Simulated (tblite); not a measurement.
**Geometry relaxation of CuAsH3F**

CuAsH3F (Cu(AsH3)F), SMILES [F][Cu]<-[AsH3], computed with IPEA1-xTB, R-SCC (tblite 0.8.0).

The atoms were displaced at random from an optimised geometry.

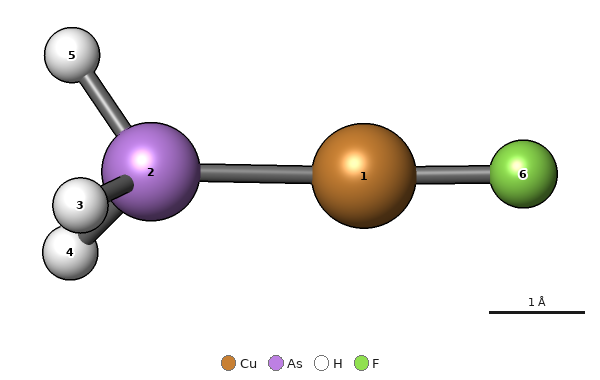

Figure 1. The input geometry (ball-and-stick view, seen at a tilt; atoms are numbered from 1 in the order of the input). Sticks mark near contacts.

## Input (xtb_job.py)
```python
"""IPEA1-xTB geometry optimisation"""
import json
import numpy as np
from tblite.interface import Calculator
from tblite.interface import symbols_to_numbers
from scipy.optimize import minimize

symbols = list(map(str, np.loadtxt("geom.xyz", skiprows=2, usecols=0, dtype=str, ndmin=1)))
numbers = np.array(symbols_to_numbers(symbols))
positions = np.loadtxt("geom.xyz", skiprows=2, usecols=(1, 2, 3), ndmin=2) / 0.5291772

calculator = Calculator("IPEA1-xTB", numbers, positions, charge=0, uhf=0)
calculator.set("verbosity", 0)
last, frames, energies, grads = [None], [], [], []

def fun(x):
    calculator.update(x.reshape(-1, 3))
    last[0] = calculator.singlepoint(last[0])
    return float(last[0].get('energy')), last[0].get('gradient').ravel()

def show(x):
    e, g = fun(x)
    frames.append(x.reshape(-1, 3).tolist())
    energies.append(e)
    grads.append(g.reshape(-1, 3).tolist())
    print(f"{len(energies) - 1:4d} {e:16.9f} {np.abs(g).max():12.3e} {np.linalg.norm(g):12.3e}")

print("step      energy/Eh       max grad     grad norm")
show(positions.ravel())
opt = minimize(fun, positions.ravel(), jac=True, method="BFGS", callback=show, options={"gtol": 0.001, "maxiter": 200})
print("converged:", opt.success, "-", opt.message)
fun(opt.x)
sp = last[0]
final = opt.x.reshape(-1, 3)
print("final geometry (angstrom)")
for s, p in zip(symbols, final * 0.529177210903):
    print(f"{s:<2} {p[0]:12.6f} {p[1]:12.6f} {p[2]:12.6f}")
print(f"Energy: {sp.get('energy') * 2625.4996:.8f} kJ/mol")
eps = np.atleast_2d(sp.get("orbital-energies")) * 27.211386
occ = np.atleast_2d(sp.get("orbital-occupations"))
filled = occ.sum(axis=0) if eps.shape[0] == 1 else occ[0]
homo = np.nonzero(filled > 0.5)[0].max()
print(f"HOMO {eps[0, homo]:.4f} eV")
if homo + 1 < eps.shape[1]:
    print(f"LUMO {eps[0, homo + 1]:.4f} eV, gap {eps[0, homo + 1] - eps[0, homo]:.4f} eV")
mu = sp.get("dipole") * 2.541746
print(f"dipole: {np.linalg.norm(mu):.4f} D, components " + " ".join(f"{c:.4f}" for c in mu))
q = sp.get("charges")
print("Charges:", " ".join(f"{s}{i + 1}={c:+.4f}" for i, (s, c) in enumerate(zip(symbols, q))))
out = {k: np.asarray(sp.get(k)).tolist() for k in ("energy", "gradient", "charges", "dipole", "orbital-energies", "orbital-occupations")}
out.update(symbols=symbols, positions=(positions * 0.529177210903).tolist(), final=final.tolist(), frames=frames, step_energies=energies, grads=grads, success=bool(opt.success))
json.dump(out, open("results.json", "w"))
```

## File geom.xyz
```
6
Cu(AsH3)F
Cu    -0.034008     0.004403    -1.644546
As     0.037100    -0.022531     0.620669
H      0.786992    -0.987811     1.409211
H     -1.217965    -0.207266     1.433089
H      0.471661     1.170642     1.461131
F      0.009454     0.021549    -3.336573
```

Run on 1 thread of Arm Neoverse V1, 24 GiB of memory available, shared host.

Command:
```bash
python xtb_job.py
```

## What the program printed
```
step      energy/Eh       max grad     grad norm
   0    -14.477639060    6.447e-02    8.767e-02
   1    -14.483732099    3.759e-02    5.261e-02
   2    -14.487583817    5.377e-03    9.825e-03
   3    -14.487698665    4.623e-03    7.483e-03
   4    -14.487793643    5.369e-03    7.062e-03
   5    -14.487926008    4.999e-03    8.083e-03
   6    -14.488056194    3.733e-03    8.231e-03
   7    -14.488153791    2.923e-03    5.338e-03
   8    -14.488182392    1.345e-03    2.296e-03
   9    -14.488188538    7.438e-04    1.380e-03
converged: True - Optimization terminated successfully.
final geometry (angstrom)
Cu    -0.012206     0.010146    -1.527625
As     0.009689    -0.006438     0.643432
H      0.796024    -0.982551     1.371273
H     -1.212719    -0.203725     1.396816
H      0.468452     1.141324     1.400766
F      0.003993     0.020229    -3.341680
Energy: -38038.73321199 kJ/mol
HOMO -10.8161 eV
LUMO -7.3108 eV, gap 3.5053 eV
dipole: 7.7958 D, components -0.0186 -0.0545 7.7956
Charges: Cu1=+0.1952 As2=+0.0575 H3=+0.0630 H4=+0.0628 H5=+0.0631 F6=-0.4417
```

## Trajectory as extended XYZ (Å, eV, eV/Å), 10 frames, from step=0 to step=9
```
6
Properties=species:S:1:pos:R:3:forces:R:3 step=0 energy=-393.95663
Cu   -0.0340    0.0044   -1.6445    0.0845  -0.0220   3.3150
As    0.0371   -0.0225    0.6207   -0.6390   0.8645   0.6542
H     0.7870   -0.9878    1.4092    0.0397   0.0326  -0.2106
H    -1.2180   -0.2073    1.4331    0.7982   0.1079  -0.7007
H     0.4717    1.1706    1.4611   -0.3035  -1.0007  -0.9011
F     0.0095    0.0215   -3.3366    0.0201   0.0178  -2.1569
6
Properties=species:S:1:pos:R:3:forces:R:3 step=1 energy=-394.12243
Cu   -0.0331    0.0042   -1.6104    0.0867   0.0016   1.9329
As    0.0305   -0.0136    0.6274   -0.3815   0.5276   0.5831
H     0.7874   -0.9875    1.4070   -0.0183   0.1034  -0.2475
H    -1.2098   -0.2062    1.4259    0.5355   0.0839  -0.5133
H     0.4685    1.1603    1.4519   -0.2203  -0.7222  -0.6904
F     0.0097    0.0217   -3.3588   -0.0021   0.0056  -1.0648
6
Properties=species:S:1:pos:R:3:forces:R:3 step=2 energy=-394.22724
Cu   -0.0309    0.0042   -1.5598    0.0805   0.0261   0.2765
As    0.0205    0.0001    0.6425    0.0128  -0.0736   0.1331
H     0.7870   -0.9848    1.4007   -0.0430   0.1263  -0.2217
H    -1.1958   -0.2040    1.4125   -0.0231   0.0132  -0.1133
H     0.4628    1.1416    1.4339   -0.0043  -0.0849  -0.2066
F     0.0096    0.0219   -3.3868   -0.0228  -0.0071   0.1319
6
Properties=species:S:1:pos:R:3:forces:R:3 step=3 energy=-394.23036
Cu   -0.0298    0.0045   -1.5526    0.0775   0.0264   0.1025
As    0.0199    0.0004    0.6452    0.0130  -0.1024   0.0138
H     0.7864   -0.9832    1.3977   -0.0040   0.0708  -0.1685
H    -1.1949   -0.2037    1.4102   -0.0929   0.0010  -0.0570
H     0.4623    1.1391    1.4302    0.0302   0.0119  -0.1285
F     0.0094    0.0218   -3.3876   -0.0239  -0.0077   0.2377
6
Properties=species:S:1:pos:R:3:forces:R:3 step=4 energy=-394.23295
Cu   -0.0279    0.0051   -1.5465    0.0720   0.0242   0.0005
As    0.0196   -0.0010    0.6469   -0.0325  -0.0603  -0.0787
H     0.7861   -0.9812    1.3932    0.0538  -0.0130  -0.0921
H    -1.1959   -0.2035    1.4079   -0.1170  -0.0062  -0.0261
H     0.4625    1.1379    1.4259    0.0468   0.0626  -0.0796
F     0.0088    0.0216   -3.3845   -0.0231  -0.0074   0.2761
6
Properties=species:S:1:pos:R:3:forces:R:3 step=5 energy=-394.23655
Cu   -0.0240    0.0064   -1.5384    0.0598   0.0187  -0.0801
As    0.0187   -0.0041    0.6478   -0.1127   0.0410  -0.1533
H     0.7867   -0.9787    1.3855    0.1307  -0.1307   0.0182
H    -1.1995   -0.2033    1.4043   -0.1082  -0.0111  -0.0037
H     0.4636    1.1374    1.4186    0.0502   0.0878  -0.0381
F     0.0077    0.0213   -3.3749   -0.0198  -0.0058   0.2571
6
Properties=species:S:1:pos:R:3:forces:R:3 step=6 energy=-394.24009
Cu   -0.0190    0.0080   -1.5315    0.0432   0.0121  -0.0970
As    0.0164   -0.0070    0.6468   -0.1546   0.1212  -0.1402
H     0.7890   -0.9777    1.3774    0.1601  -0.1919   0.0882
H    -1.2049   -0.2033    1.4005   -0.0692  -0.0117   0.0042
H     0.4656    1.1381    1.4103    0.0352   0.0737  -0.0195
F     0.0061    0.0208   -3.3605   -0.0146  -0.0034   0.1643
6
Properties=species:S:1:pos:R:3:forces:R:3 step=7 energy=-394.24275
Cu   -0.0141    0.0096   -1.5271    0.0262   0.0065  -0.0526
As    0.0126   -0.0082    0.6445   -0.1120   0.1143  -0.0438
H     0.7929   -0.9790    1.3713    0.1094  -0.1503   0.0786
H    -1.2105   -0.2034    1.3973   -0.0254  -0.0090   0.0055
H     0.4677    1.1397    1.4029    0.0110   0.0396  -0.0161
F     0.0046    0.0204   -3.3458   -0.0092  -0.0010   0.0285
6
Properties=species:S:1:pos:R:3:forces:R:3 step=8 energy=-394.24353
Cu   -0.0124    0.0101   -1.5270    0.0201   0.0054  -0.0074
As    0.0104   -0.0073    0.6433   -0.0392   0.0459   0.0236
H     0.7953   -0.9812    1.3706    0.0399  -0.0692   0.0252
H    -1.2125   -0.2036    1.3966   -0.0145  -0.0067   0.0068
H     0.4684    1.1408    1.4008    0.0009   0.0250  -0.0170
F     0.0041    0.0202   -3.3412   -0.0072  -0.0004  -0.0313
6
Properties=species:S:1:pos:R:3:forces:R:3 step=9 energy=-394.24369
Cu   -0.0122    0.0101   -1.5276    0.0191   0.0057   0.0052
As    0.0097   -0.0064    0.6434   -0.0016   0.0009   0.0382
H     0.7960   -0.9826    1.3713    0.0061  -0.0255  -0.0051
H    -1.2127   -0.2037    1.3968   -0.0175  -0.0057   0.0094
H     0.4684    1.1413    1.4008    0.0007   0.0252  -0.0143
F     0.0040    0.0202   -3.3417   -0.0069  -0.0005  -0.0334
```

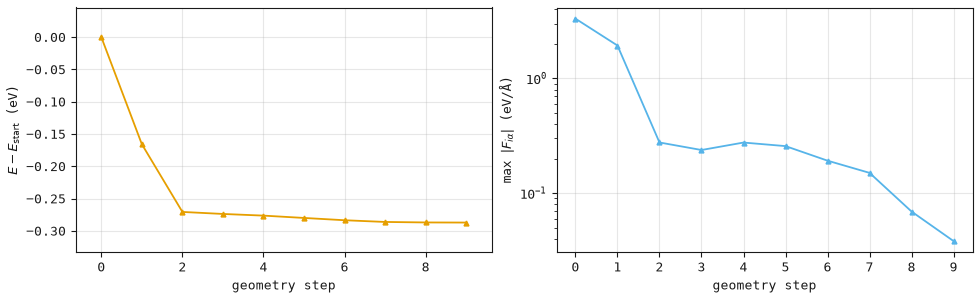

Figure 2. Progress of the relaxation, step by step (steps are counted from 0).

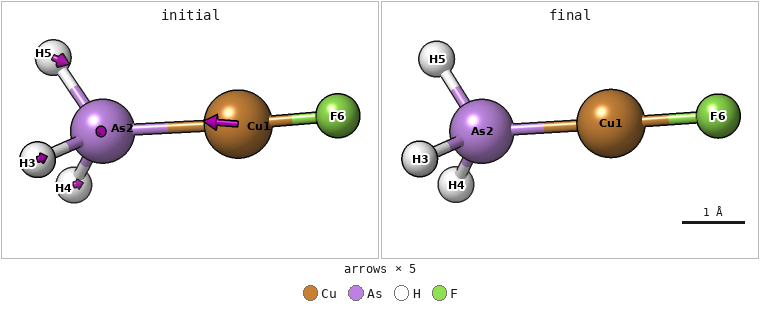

Figure 3. Before (left) and after (right) the relaxation, at one scale (ball-and-stick view, seen at a tilt). The pink arrows give the displacements, magnified 5 times. The atom that moves furthest after the best rigid fit is Cu1 (0.12 Å). By element the largest moves are Cu 0.12 Å, H 0.07 Å, As 0.04 Å, F 0.01 Å. Among the contacts that change: Cu1–F6 1.693 → 1.814 Å, Cu1–As2 2.266 → 2.171 Å, As2–H5 1.523 → 1.450 Å, As2–H4 1.506 → 1.449 Å. Among the angles that change: H4–As2–H5 92.1° → 95.9°, Cu1–As2–H3 124.5° → 120.8°, H3–As2–H4 93.2° → 96.0°. After 9 geometry steps the energy has fallen by 0.287 eV. Largest force component: 3.3 eV/Å at the start, 0.038 eV/Å at the end. (Atoms are counted from 1 in the order of the input.)

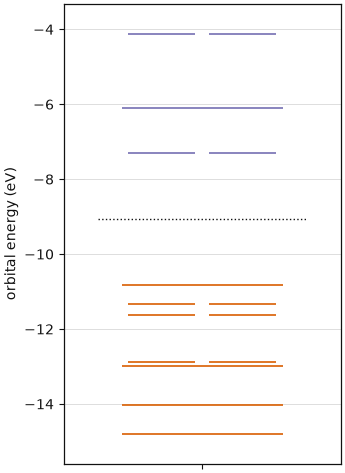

Figure 4. Orbital energies near the frontier; the dotted line parts filled from empty levels, and levels within 0.02 eV of each other stand side by side. Highest filled −10.82 eV, lowest empty −7.31 eV, 3.51 eV apart.

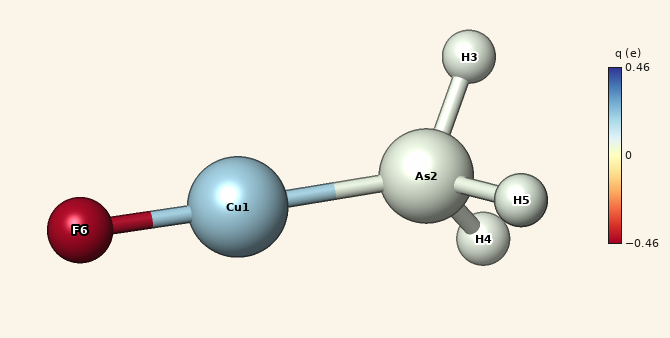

Figure 5. Mulliken charges, as the colour of each atom (ball-and-stick view, seen at a tilt; atoms are numbered from 1 in the order of the input). By element: Cu +0.20, As +0.06, H +0.06 and F −0.44 e.

## Summary

- outcome: converged
- total energy: −14.488189 hartree
- basis functions: 29
- largest force: 0.038 eV/Å
- HOMO: −10.82 eV
- LUMO: −7.31 eV
- dipole moment: 7.80 D
- wall time: 0.54 s
- peak memory: 0.11 GiB
